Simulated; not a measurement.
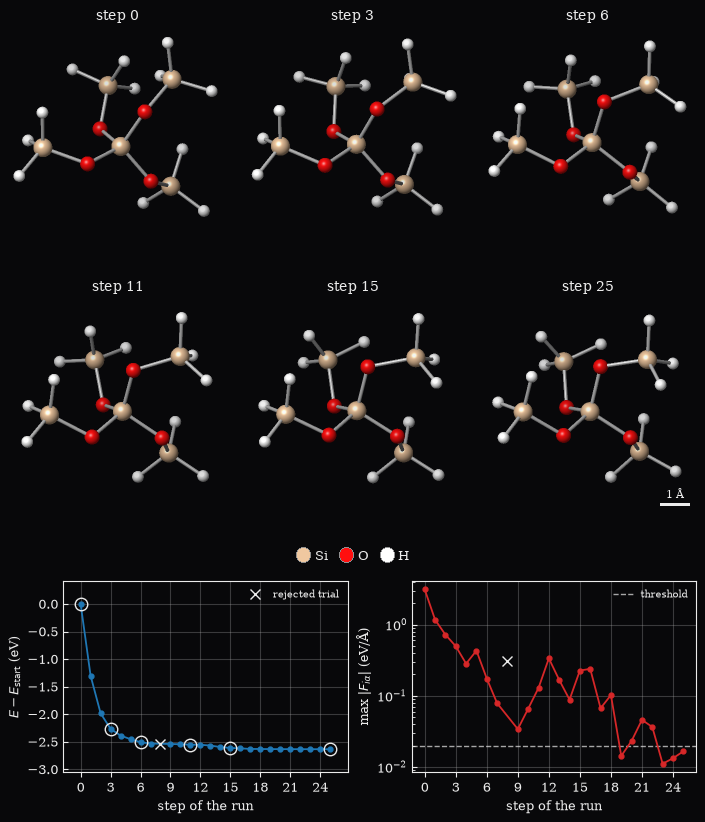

Frames of a relaxation of Si₅H₁₂O₄, marked on the history of the run. Style: ball-and-stick. Shown at a tilt.

The run prepares the start of a later molecular dynamics calculation, from a guessed geometry.

Theory: RKS revPBE-D4/STO-3G. Settings: no spin polarisation; force threshold 0.02 eV/Å; at most 40 steps.

> Describe the path.

The atom that moves furthest after the best rigid fit is an H atom (1.96 Å). By element the largest moves are H 1.96 Å, O 0.97 Å, Si 0.69 Å. Near-neighbour distances that change, for instance: H–Si 2.065 → 4.399 Å, H–Si 1.985 → 4.283 Å, Si–Si 3.046 → 4.226 Å, O–Si 1.680 → 1.726 Å. Bond angles that change, for instance: Si–O–Si 125.0° → 114.0°, Si–O–Si 125.0° → 114.7°, O–Si–H 109.5° → 104.6°. Among other motions, groups turn about O–Si by about 85°, O–Si by about 40°, O–Si by about 40°. After 24 accepted moves (25 points after the start) the energy has fallen by 2.634 eV. The largest force component goes from 3.1 to 0.017 eV/Å. The line search rejected the trial step at point 8 of the run, counted from 0. The forces were under the threshold at step 19 (counted from 0), but the run went on from there. The run took 4.1 min on 1 thread of Arm Neoverse V2, on a shared host, peak memory 0.16 GiB. From step 0 to 3: an H atom moves most (0.53 Å), energy −2.266 eV. From step 3 to 6: an H atom moves most (0.58 Å), energy −0.241 eV. From step 6 to 11: H atoms move most (0.39 Å), energy −0.045 eV. From step 11 to 15: an H atom moves most (0.59 Å), energy −0.060 eV. From step 15 to 25: an H atom moves most (0.44 Å), energy −0.023 eV.

```csv
step,"E − E(0), eV","largest force component, eV/Å",note
0,0.0000,3.1176,
1,-1.3025,1.1723,
2,-1.9821,0.7221,
3,-2.2658,0.4976,
4,-2.3861,0.2828,
5,-2.4524,0.4305,
6,-2.5069,0.1744,
7,-2.5316,0.0786,
8,-2.5308,0.3039,rejected
9,-2.5389,0.0340,
10,-2.5450,0.0657,
11,-2.5518,0.1287,
12,-2.5538,0.3353,
13,-2.5676,0.1671,
14,-2.5950,0.0882,
15,-2.6118,0.2262,
16,-2.6186,0.2388,
17,-2.6292,0.0668,
18,-2.6303,0.1022,
19,-2.6321,0.0143,
20,-2.6328,0.0232,
21,-2.6332,0.0458,
22,-2.6336,0.0364,
23,-2.6339,0.0111,
24,-2.6342,0.0132,
25,-2.6345,0.0166,
```

Limits of the set-up: STO-3G is a minimal basis, so the numbers are rough.
